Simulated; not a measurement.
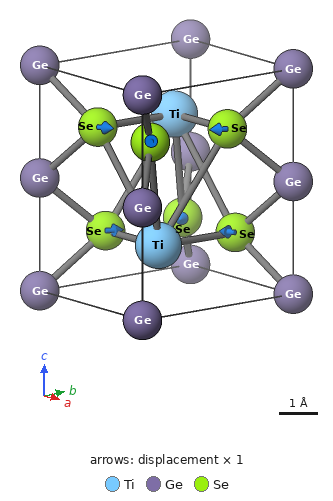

This is a relaxation of crystalline TiGeSe3 (built on the KVCl3-194 type type). The starting structure is drawn; blue arrows show the displacements (the part carried along by the change of the cell is left out), at their true length.

The picture is a ball-and-stick view of the cell of the calculation, seen slightly off an axis.

Computed with DFT, PBEsol, plane waves, PAW. (plane-wave cutoff 420 eV; k-point mesh 6 × 6 × 6; occupations fermi dirac; smearing width 0.03 eV; no spin polarisation; cell and atoms relaxed; force threshold 0.01 eV/Å; at most 120 steps)

### Describe the change and its energy.

The largest moves relative to the cell, 0.55 Å, are those of Se atoms. Ti and Ge stay in place. The volume changes by −14.0 %, with a = b 6.860 → 7.497 Å (+9.3 %), c 6.111 → 4.403 Å (−27.9 %). Some distances before and after: Se–Se 3.352 → 4.618 Å, Se–Ti 3.666 → 2.758 Å, Ge–Ge 3.056 → 2.202 Å, Se–Se 3.508 → 2.879 Å. New near contacts form, among them: Ge–Ge (3.06 → 2.20 Å). Among the angles between lasting bonds that change: Se–Ge–Se 94.4° → 73.6°, Se–Ge–Se 85.6° → 106.4°. The space group stays P6_3/mmc (No. 194). After 11 accepted moves (14 points after the start) the energy has fallen by 379 meV per atom. Largest force component: 1.7 eV/Å at the start, 0.00056 eV/Å at the end. Pressure: −3.00 GPa at the start and 0.00 GPa at the end. The line search rejected the trial step at point 8 of the run, counted from 0. At 2 points the geometry stayed and the basis and grid were re-selected for the new cell (energy shift of 0.5 meV per atom at most each time). Cost: 2.1 min on 4 threads of Arm Neoverse V2, on a shared host, peak memory 1.1 GiB.
